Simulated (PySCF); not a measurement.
## Electronic structure of FrF in real space

```json
{"atom": "Fr", "x (Å)": "0.0000", "y (Å)": "0.0000", "z (Å)": "-0.1884"}
{"atom": "F", "x (Å)": "0.0000", "y (Å)": "0.0000", "z (Å)": "2.2116"}
```

Level of theory: PBE0/cc-pVTZ-DK/X2C, spin-free X2C-1e, Gaussian nucleus, at a bond length of 2.400 Å (PySCF).

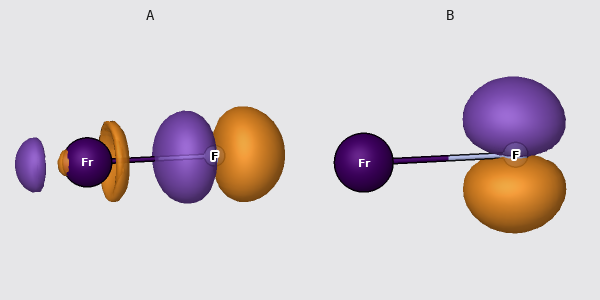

Figure 1. Two frontier orbitals, each drawn at the value that holds 80 % of its norm (orange and purple are the two phases), in no order; of a degenerate pair one member is drawn.

Question: Label each orbital by symmetry, say whether it is occupied, and order them by energy.

Answer: Orbital B: π, occupied, −6.82 eV; mainly on F (95 %).
Orbital A: σ, occupied, −6.50 eV; mainly on F (85 %).

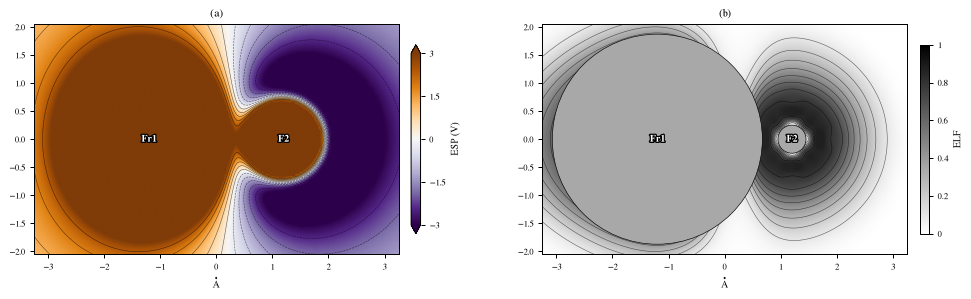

Figure 2. (a) electrostatic potential; (b) ELF on a plane that holds the molecular axis. Grey discs cover the atomic cores in the ELF map.

Question: Interpret the plot.

Answer:
- Atoms in the plane: Fr and F.
- Fr–F (2.40 Å): the ELF is about 0.25 at the midpoint and 0.15 at its lowest between the atoms.
- Outside the dense part of the molecule the potential is most negative (−4.4 V) near F2.

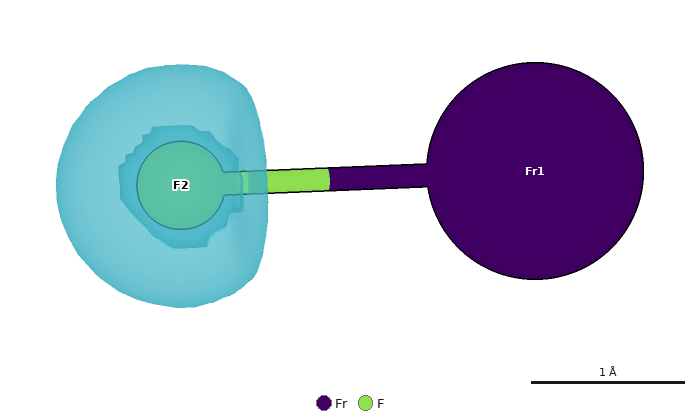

Figure 3. Isosurface of the ELF at 0.75 (cyan), seen from one side. Core shells and regions of very low density are left out.

Question: Where are the electrons localised?

Answer: The ELF exceeds this value in one region wrapped around F (its valence shell).
